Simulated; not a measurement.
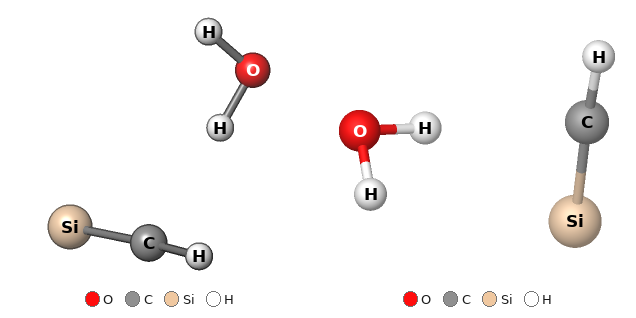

Simulated data, not a measurement (program: the program).

The same structure drawn twice, from different directions.

Charge −1, singlet.

Description:

The species is CH₃OSi⁻. Judged by distances it falls into 2 fragments: H2O, CHSi. The point group is C1. Coordination: 1 O bent; 1 C linear.

Cost: the PBE0-D4/def2-TZVPD run behind this (6 atoms in its input) needed 31 s of wall time on 2 threads of Arm Neoverse V1. The host was shared, and the program was a development build.
